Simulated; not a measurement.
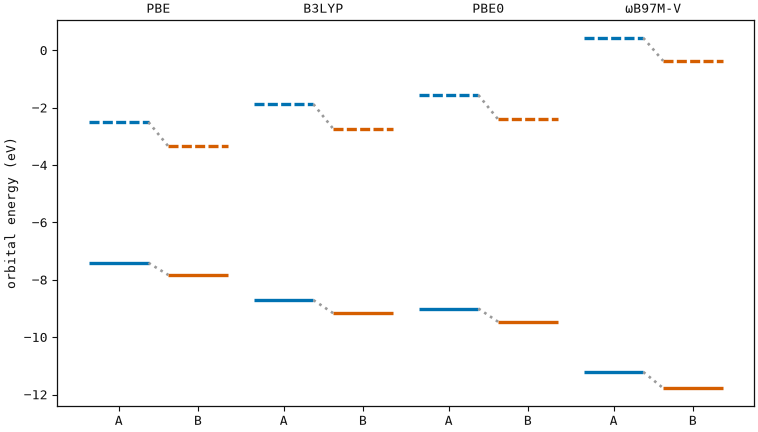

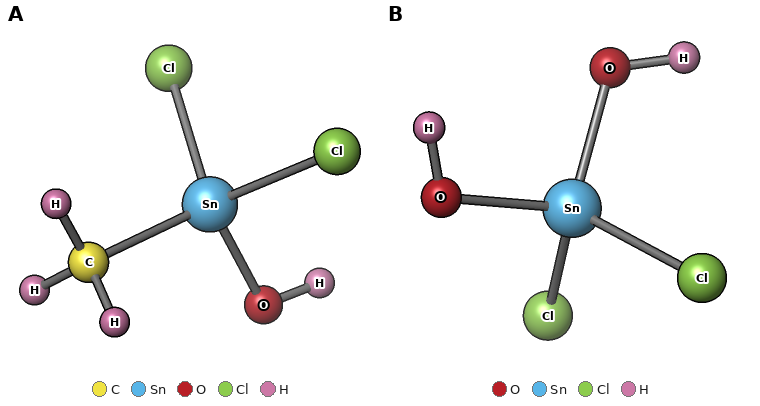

One change: A, CH₄Cl₂OSn (SMILES [CH3][Sn]([OH])([Cl])[Cl]), becomes B, SnH₂O₂Cl₂ (SMILES [OH][Sn]([OH])([Cl])[Cl]). CH₃ on Sn is replaced by OH. HOMO (solid) and LUMO (dashed) computed in def2-TZVPP at PBE0-D4/def2-TZVP geometries, both minima by their frequencies, gas phase. Empty levels above zero depend strongly on the basis.

What does the change do to HOMO and LUMO?

PBE: the HOMO falls by 0.42 eV, the LUMO falls by 0.84 eV, and the separation goes from 4.91 to 4.49 eV. B3LYP: the HOMO falls by 0.46 eV, the LUMO falls by 0.86 eV, and the separation goes from 6.83 to 6.43 eV. PBE0: the HOMO falls by 0.46 eV, the LUMO falls by 0.85 eV, and the separation goes from 7.45 to 7.06 eV. ωB97M-V: the HOMO falls by 0.56 eV, the LUMO falls by 0.80 eV, and the separation goes from 11.65 to 11.41 eV.

Do the functionals agree on the effect?

They agree on the direction for both levels; the HOMO shift lies between −0.56 and −0.42 eV and the LUMO shift between −0.86 and −0.80 eV, while the separations themselves differ by up to 6.9 eV between functionals.

Note: core potentials past krypton; spin-orbit coupling is left out, and with Sn it can shift these values.
